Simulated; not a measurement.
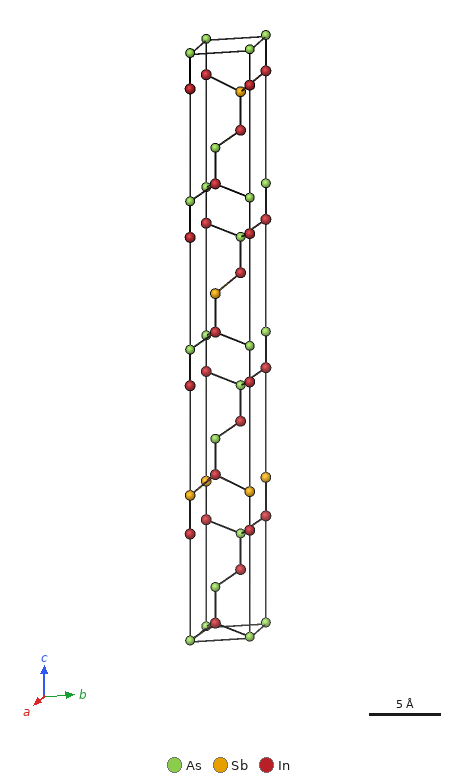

**Figure 1.** The input geometry (ball-and-stick view of the cell 3 times as large as that of the calculation, set on its symmetry axes, seen slightly off an axis). Near neighbours in the crystal (not all of them lie inside the picture): As has 4 In at 2.64 to 2.68 Å; Sb has 4 In at 2.76 to 2.83 Å; In has 4 As at 2.65 to 2.68 Å; In has 3 As at 2.68 Å and 1 Sb at 2.83 Å; In has 1 As at 2.64 Å and 3 Sb at 2.76 Å.

**Single-point calculation, with input and output: In4SbAs3**

In4SbAs3 (R3m, 8 atoms in the cell), computed with DFT, PBE with spin-orbit coupling, plane waves, PAW.

The structure was built on a prototype by a generator; it need not be a known phase. The run did not end well. The geometry comes from this level: r2SCAN.

The input
```yaml
crystal:
  lattice:
    - [2.2006379673, 1.2705389228, 14.3772531234]
    - [-2.2006379673, 1.2705389228, 14.3772531234]
    - [0.0, -2.5410778456, 14.3772531234]
  atoms:
    - { symbol: As, position: [0.0025533848, 0.0025533848, 0.0025533848] }
    - { symbol: As, position: [0.7501019691, 0.7501019691, 0.7501019691] }
    - { symbol: As, position: [0.4976918644, 0.4976918644, 0.4976918644] }
    - { symbol: Sb, position: [0.2495141342, 0.2495141342, 0.2495141342] }
    - { symbol: In, position: [0.6886523788, 0.6886523788, 0.6886523788] }
    - { symbol: In, position: [0.4362144358, 0.4362144358, 0.4362144358] }
    - { symbol: In, position: [0.1838769995, 0.1838769995, 0.1838769995] }
    - { symbol: In, position: [0.9413948334, 0.9413948334, 0.9413948334] }
kpoints:
  mp_grid: { grid: [6, 6, 6] }
  band_path:
    path:
      - [0.0, 0.0, 0.0]
      - [-0.5, -0.5, -0.5]
      - [-0.5, -0.1718730106, -0.8281269894]
      - [-0.1718730106, 0.1718730106, -0.5]
      - [0.0, 0.0, -0.5]
      - [0.0, 0.3359365053, -0.3359365053]
      - [-0.3359365053, 0.0, -0.6640634947]
      - [-0.5, 0.0, -0.5]
      - [-0.2, -0.2, -0.2]
    npoints: 1
hamiltonian:
  xc: pbe
scf:
  occupations: { method: fermi_dirac, width: 0.02 }
  n_extra_bands: 12
magnetization:
  noncollinear: true
  spin_orbit: true
output:
  forces: true
  stress: true
  eigenvalues: true
```

Hardware: 4 threads of Arm Neoverse N1, 24 GiB of memory available, shared host.

Launch command:
```bash
dft run input.yaml --threads 4 --pin off --max-ram 6451MiB --backend cpu --events-out ev --progress --plain --runs-dir out
```

What the program printed
```
basis.fft_grid_basis auto: the FFT boxes are laid along the combinations [[1, 0, -1], [0, 1, -1], [0, 0, 1]] of the cell's own vectors, 4.401, 4.401 and 14.600 Å long. The dense box has 30×30×100 points. Along the cell's own vectors, as sized, it would have 100×100×100, 11.11 times as many. Of the 6 symmetry operations that the crystal satisfies within crystal.symmetry.tolerance (time reversal apart; of a slab, those that keep its plane) the dense box along the cell's own vectors carries 6, and the one as laid loses 4 of those. basis.fft_grid_basis: typed keeps the cell's own vectors: state it where this run's energies or levels are differenced outside the engine with another run's, or held beside a run that keeps those vectors.
scf.n_extra_bands = 12 over 112 filled bands (N_el = 112.0): the run solves 124 bands
Engine: dft, aarch64-unknown-linux-gnu
Pseudopotentials: kind: paw_fr
Pseudopotential: As, paw_fr, valence charge 15, recommended cutoff 420 eV (normal), As.paw#standard-fr
Pseudopotential: Sb, paw_fr, valence charge 15, recommended cutoff 420 eV (normal), Sb.paw#standard-fr
Pseudopotential: In, paw_fr, valence charge 13, recommended cutoff 420 eV (normal), In.paw#standard-fr
Functional definition: PBE
  parameter kappa = 0.804
  parameter beta = 0.06672455060314922
  exchange = pbe_x(kappa = kappa, mu = beta*pi^2/3)
  correlation = pbe_c(beta = beta)
non-collinear run that drives no moment, with spin-orbit: no starting moment large enough to seed its density (crystal.atoms[].spin), no starting occupations that ask for one, no magnetisation constraint and no magnetic field, so the semilocal B_xc is pinned to zero
Crystal: 8 atoms, lattice volume = 241.192 Å³
Basis set: ecut = 420 eV, 4783 PW (Γ), FFT grids on a1−a3, a2−a3, a3, exchange–correlation on 60×60×200 points (8 copies of the dense FFT grid, shifted against one another)
Bands: 124, of which v1, the nominal top of the filled ones, is band 112 counted from 1 (111 counted from 0)
Symmetry: 6 space group operations + 6 with time reversal
Magnetic group: BNS 160.66 (UNI 1296), of the structure as read, at distance tolerance 6.2e-5 Å
k-points: 32 of 216 (time reversal used)
Projection manifold: j_resolved (fully-relativistic pseudo-atomic orbitals)
Non-local potential: As, projectors of the file, l = 0: 2, l = 1: 4, l = 2: 6, l = 3: 2
Non-local potential: Sb, projectors of the file, l = 0: 2, l = 1: 4, l = 2: 4, l = 3: 4
Non-local potential: In, projectors of the file, l = 0: 2, l = 1: 4, l = 2: 4, l = 3: 4
PAW form: soft (Blöchl's): semilocal exchange-correlation on the pseudo side does not see the compensation charge
PAW one-centre angular grid: As, 590 points (default); XC on 64 Gauss nodes
PAW one-centre angular grid: Sb, 590 points (default); XC on 96 Gauss nodes
PAW one-centre angular grid: In, 590 points (default); XC on 64 Gauss nodes
Initial density: superposition of atomic densities (chi_scale 0.1, normalization cell, long waves kept (reshape's long-wave potential 0.40 eV rms))
Initial wavefunctions: pseudopotential atomic-orbital guess
Functional: x = pbe(κ = 0.804, μ = 0.2195149727645171), c = pbe(β = 0.06672455060314922)
SCF iter   1: F=—  HF=-43456.691547 eV  |F-HF|=—  |Δ(HF+E_count)|=         —  Δρ=2.71e-2  dr2=2.96e0  dr2_m=0.00e0 (ungated)  ethr=3.10e-3  |M|=0.00e0 ∫|m|=0.00e0 μB  |m|>n=0.0e0 m-floor=0.0e0 τ_xc=0.0e0  β_m=0.30  ⟨swp⟩=6.8  Hψ=18759  notcnv=0
preconditioner: auto → Resta (q_TF=auto, 2.401 Å⁻¹)  ε∞=3.6  [insulator: Δε(μ)=0.105 eV  Ē_g=12.566 eV  σ=0.020 eV  W_gap=0.56  n_scr=58 (ndim 8)  ℏωp=20.3 eV  f_vac=0.015  D(μ)=0.33/eV (n_scr^D=2)  ε∞_Penn≈3.6]
spin=Noncollinear: Resta preconditioning applied to the charge; magnetization (m_x, m_y, m_z) channels mix plain (no charge-response kernel on spin).
SCF iter   2: F=—  HF=-43456.407663 eV  |F-HF|=—  |Δ(HF+E_count)|=   2.84e-1  Δρ=2.01e-2  dr2=1.07e0  dr2_m=0.00e0 (ungated)  ethr=2.64e-3  |M|=0.00e0 ∫|m|=0.00e0 μB  |m|>n=0.0e0 m-floor=0.0e0 τ_xc=0.0e0  β_m=0.57  ⟨swp⟩=1.5  Hψ=4847  notcnv=0  defer=118
preconditioner: auto → Kerker (q_TF=auto, 2.401 Å⁻¹)  [metal: Δε(μ)=0.039 eV  Ē_g=12.584 eV  σ=0.020 eV  W_gap=0.39  n_scr=58 (ndim 8)  ℏωp=20.3 eV  f_vac=0.024  D(μ)=0.50/eV (n_scr^D=2)]
spin=Noncollinear: Kerker preconditioning applied to the charge; magnetization (m_x, m_y, m_z) channels mix plain (no charge-response kernel on spin).
SCF iter   3: F=—  HF=-43456.299978 eV  |F-HF|=—  |Δ(HF+E_count)|=   1.08e-1  Δρ=7.09e-3  dr2=4.46e-1  dr2_m=0.00e0 (ungated)  ethr=9.53e-4  |M|=0.00e0 ∫|m|=0.00e0 μB  |m|>n=0.0e0 m-floor=0.0e0 τ_xc=0.0e0  β_m=0.79  ⟨swp⟩=3.6  Hψ=5816  notcnv=0  defer=176
SCF iter   4: F=—  HF=-43456.268704 eV  |F-HF|=—  |Δ(HF+E_count)|=   3.13e-2  Δρ=3.03e-3  dr2=4.85e-2  dr2_m=0.00e0 (ungated)  ethr=3.98e-4  |M|=0.00e0 ∫|m|=0.00e0 μB  |m|>n=0.0e0 m-floor=0.0e0 τ_xc=0.0e0  β_m=0.69  ⟨swp⟩=2.7  Hψ=5609  notcnv=0  defer=170
SCF iter   5: F=—  HF=-43456.260324 eV  |F-HF|=—  |Δ(HF+E_count)|=   8.38e-3  Δρ=1.61e-3  dr2=1.57e-2  dr2_m=0.00e0 (ungated)  ethr=4.33e-5  |M|=0.00e0 ∫|m|=0.00e0 μB  |m|>n=0.0e0 m-floor=0.0e0 τ_xc=0.0e0  β_m=0.84  ⟨swp⟩=2.9  Hψ=7814  notcnv=0  defer=164
SCF iter   6: F=—  HF=-43456.263157 eV  |F-HF|=—  |Δ(HF+E_count)|=   2.83e-3  Δρ=7.08e-4  dr2=4.84e-3  dr2_m=0.00e0 (ungated)  ethr=1.40e-5  |M|=0.00e0 ∫|m|=0.00e0 μB  |m|>n=0.0e0 m-floor=0.0e0 τ_xc=0.0e0  β_m=0.85  ⟨swp⟩=2.2  Hψ=7621  notcnv=0  defer=164
SCF iter   7: F=—  HF=-43456.264176 eV  |F-HF|=—  |Δ(HF+E_count)|=   1.02e-3  Δρ=3.06e-4  dr2=8.97e-4  dr2_m=0.00e0 (ungated)  ethr=4.32e-6  |M|=0.00e0 ∫|m|=0.00e0 μB  |m|>n=0.0e0 m-floor=0.0e0 τ_xc=0.0e0  β_m=0.92  ⟨swp⟩=2.0  Hψ=7352  notcnv=0  defer=164
SCF iter   8: F=—  HF=-43456.264564 eV  |F-HF|=—  |Δ(HF+E_count)|=   3.88e-4  Δρ=1.00e-4  dr2=9.40e-5  dr2_m=0.00e0 (ungated)  ethr=8.01e-7  |M|=0.00e0 ∫|m|=0.00e0 μB  |m|>n=0.0e0 m-floor=0.0e0 τ_xc=0.0e0  β_m=0.96  ⟨swp⟩=2.0  Hψ=4824  notcnv=0  defer=164
SCF iter   9: F=—  HF=-43456.264637 eV  |F-HF|=—  |Δ(HF+E_count)|=   7.29e-5  Δρ=4.06e-5  dr2=2.29e-5  dr2_m=0.00e0 (ungated)  ethr=8.39e-8  |M|=0.00e0 ∫|m|=0.00e0 μB  |m|>n=0.0e0 m-floor=0.0e0 τ_xc=0.0e0  β_m=0.98  ⟨swp⟩=2.0  Hψ=5110  notcnv=0  defer=164
SCF iter  10: F=—  HF=-43456.264641 eV  |F-HF|=—  |Δ(HF+E_count)|=   4.27e-6  Δρ=1.96e-5  dr2=4.84e-6  dr2_m=0.00e0 (ungated)  ethr=2.05e-8  |M|=0.00e0 ∫|m|=0.00e0 μB  |m|>n=0.0e0 m-floor=0.0e0 τ_xc=0.0e0  β_m=0.88  ⟨swp⟩=2.0  Hψ=7338  notcnv=0  defer=164
SCF iter  11: F=—  HF=-43456.264641 eV  |F-HF|=—  |Δ(HF+E_count)|=   4.73e-7  Δρ=1.27e-5  dr2=1.21e-6  dr2_m=0.00e0 (ungated)  ethr=4.32e-9  |M|=0.00e0 ∫|m|=0.00e0 μB  |m|>n=0.0e0 m-floor=0.0e0 τ_xc=0.0e0  β_m=0.77  ⟨swp⟩=2.0  Hψ=7392  notcnv=0  defer=164
SCF iter  12: F=—  HF=-43456.264641 eV  |F-HF|=—  |Δ(HF+E_count)|=   1.45e-7  Δρ=5.87e-6  dr2=2.89e-7  dr2_m=0.00e0 (ungated)  ethr=1.08e-9  |M|=0.00e0 ∫|m|=0.00e0 μB  |m|>n=0.0e0 m-floor=0.0e0 τ_xc=0.0e0  β_m=0.89  ⟨swp⟩=2.0  Hψ=7404  notcnv=0  defer=164
```

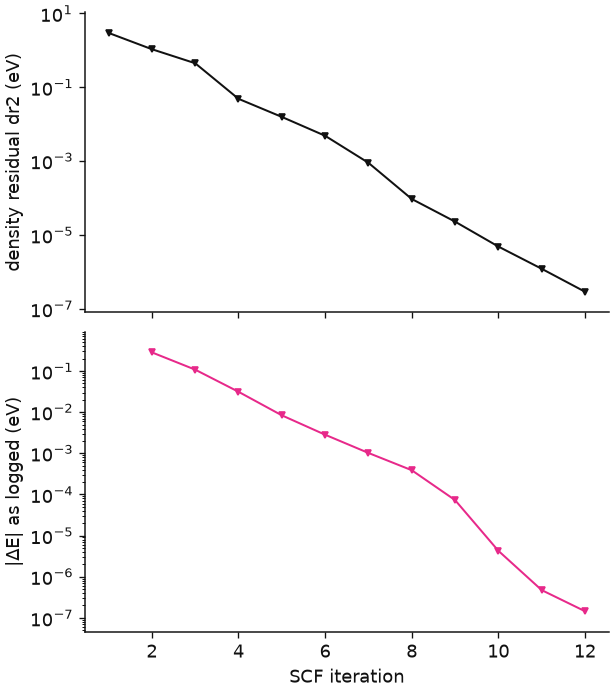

**Figure 2.** Convergence of the self-consistent field: density residual dr2 and size of the energy change against the SCF iteration. The run ended after 12 iterations.

Outcome

```json
{"quantity": "outcome", "value": "stopped at the time limit"}
{"quantity": "space group (tolerance 0.01 Å)", "value": "R3m (160)"}
{"quantity": "wall time", "value": "4 min (CPU time 16 min)"}
{"quantity": "peak memory", "value": "3.4 GiB"}
```

Diagnosis

The run was cut off by its time limit, so the output is incomplete.
